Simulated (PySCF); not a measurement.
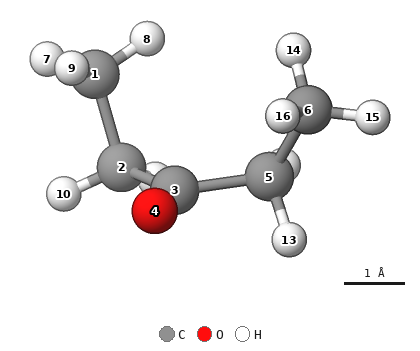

Figure 1. The structure (ball-and-stick view, seen at a tilt; atoms are numbered from 1 in the order of the input). Bond lengths as drawn: C–C 1.56 to 1.65 Å, C–H 1.08 to 1.16 Å and C–O 1.15 Å.

## NMR shielding calculation of C5H10O

C5H10O (diethyl ketone), SMILES CCC(=O)CC, computed with GIAO PBE0/pcSseg-1 NMR shielding, non-relativistic, gas phase (PySCF 2.14.0).

The geometry comes from this level: GFN2-xTB, MD frame at 7725 fs, 800 K. Figures and captions count atoms from 1; the log counts them from 0 in places.

Output
```
coarse grid: 12720 points
cycle   1  E = -271.2070759570  dE =  3.308e-01  |g| = 7.858e-01  |ddm| = 3.256e+00
cycle   2  E = -270.8974514493  dE =  3.096e-01  |g| = 1.512e+00  |ddm| = 1.835e+00
cycle   3  E = -271.3253930182  dE = -4.279e-01  |g| = 1.469e-01  |ddm| = 1.384e+00
cycle   4  E = -271.3302308132  dE = -4.838e-03  |g| = 5.148e-02  |ddm| = 1.471e-01
cycle   5  E = -271.3308389063  dE = -6.081e-04  |g| = 9.475e-03  |ddm| = 4.227e-02
cycle   6  E = -271.3308582024  dE = -1.930e-05  |g| = 3.060e-03  |ddm| = 9.778e-03
cycle   7  E = -271.3308602446  dE = -2.042e-06  |g| = 6.941e-04  |ddm| = 3.720e-03
final grid: 120968 points
cycle   8  E = -271.3801049594  dE = -1.391e-05  |g| = 1.263e-02  |ddm| = 2.244e-02
cycle   9  E = -271.3800371782  dE =  6.778e-05  |g| = 2.283e-02  |ddm| = 2.316e-02
cycle  10  E = -271.3801366007  dE = -9.942e-05  |g| = 2.141e-03  |ddm| = 1.604e-02
cycle  11  E = -271.3801375837  dE = -9.830e-07  |g| = 1.642e-04  |ddm| = 1.544e-03
cycle  12  E = -271.3801375895  dE = -5.847e-09  |g| = 7.027e-05  |ddm| = 2.379e-04
cycle  13  E = -271.3801375907  dE = -1.172e-09  |g| = 1.718e-05  |ddm| = 8.439e-05
cycle  14  E = -271.3801375908  dE = -6.401e-11  |g| = 4.634e-06  |ddm| = 1.712e-05
```

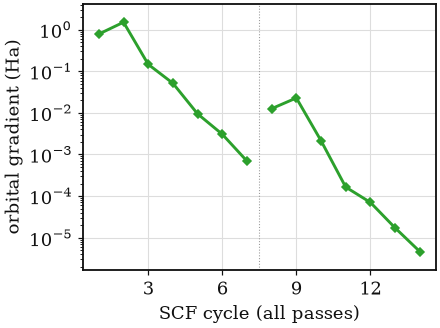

Figure 2. Convergence of the self-consistent field: orbital gradient against the SCF cycle. The dotted line marks the change from a coarse to the final integration grid. The first 7 cycles use a coarse grid, the final grid takes over at cycle 8, and the field converges after 14 cycles in all.

```
converged SCF energy = -271.3801375908

GIAO shielding tensors (ppm)
atom      isotropic    diamagn.    paramagn.     s11        s22        s33       span
  0 C      168.083     244.599     -76.515    148.096    171.068    185.085     36.989
  1 C      140.380     252.764    -112.383    121.112    130.085    169.944     48.832
  2 C      -17.514     252.208    -269.723   -103.110    -28.995     79.562    182.671
  3 O     -280.306     416.231    -696.538   -812.781   -361.261    333.124   1145.905
  4 C      131.038     247.142    -116.104    115.129    116.028    161.958     46.829
  5 C      170.668     253.679     -83.011    156.807    169.797    185.399     28.592
  6 H       30.601      26.651       3.950     26.795     27.747     37.261     10.467
  7 H       29.500      29.468       0.032     25.429     28.715     34.357      8.928
  8 H       30.368      32.856      -2.488     26.515     29.237     35.352      8.837
  9 H       29.327      30.677      -1.350     24.746     28.648     34.586      9.840
 10 H       28.332      27.956       0.376     25.512     28.210     31.272      5.759
 11 H       28.019      27.767       0.252     25.214     27.770     31.072      5.858
 12 H       28.366      27.717       0.649     25.728     27.359     32.011      6.283
 13 H       30.172      32.414      -2.242     25.804     29.413     35.299      9.495
 14 H       30.078      29.336       0.742     26.078     27.175     36.980     10.902
 15 H       30.320      35.984      -5.664     26.444     29.072     35.444      8.999
```

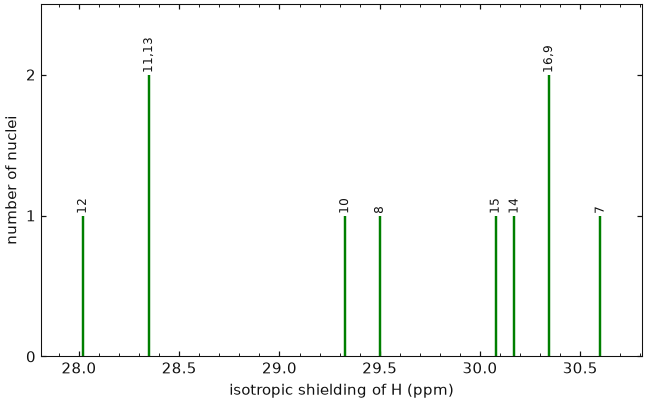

Figure 3. Isotropic shieldings of the hydrogen nuclei in this fixed geometry, labelled by atom number; shielding grows to the right, so chemical shift grows to the left. The least shielded is H12 (28.0 ppm), the most shielded H7 (30.6 ppm).

This output came from the following input.

Input file
```
{"job": {"kind": "nmr", "xc": "PBE0", "basis": "pcSseg-1", "pop": false}, "charge": 0, "multiplicity": 1}
C     -0.450079    -2.042254    -4.559811
C     -0.816362    -3.432386    -3.757112
C     -0.190772    -3.228119    -2.272826
O     -0.628578    -2.679614    -1.355589
C      1.314351    -3.742049    -2.011608
C      2.441085    -2.687655    -1.769020
H     -1.043069    -1.976899    -5.455541
H      0.605087    -2.139327    -4.845126
H     -0.719593    -1.191394    -3.940251
H     -1.883761    -3.447077    -3.896949
H     -0.435427    -4.378718    -4.224143
H      1.583680    -4.399087    -2.918218
H      1.104118    -4.394294    -1.081457
H      2.701173    -2.148930    -2.686304
H      3.335953    -3.140236    -1.316232
H      2.041850    -1.980174    -1.062540
```

The first line tells a small driver script what to run in PySCF; the rest is the geometry in Å.

Run as:
```bash
OMP_NUM_THREADS=1 python <driver script> task.json out
```

Results in brief

| quantity | value |
| --- | --- |
| outcome | converged |
| total energy | −271.380138 hartree |
| HOMO | −6.86 eV |
| LUMO | −0.27 eV |
| dipole moment | 2.33 D |
| isotropic shielding, C | −17.5 to 170.7 ppm |
| isotropic shielding, O | −280.3 ppm |
| isotropic shielding, H | 28.0 to 30.6 ppm |
| hardware | 1 CPU thread, shared host |
| wall time | 12 s |
| peak memory | 0.75 GiB |

Hardware: one thread of AMD EPYC 7R43. The machine was shared with other jobs.
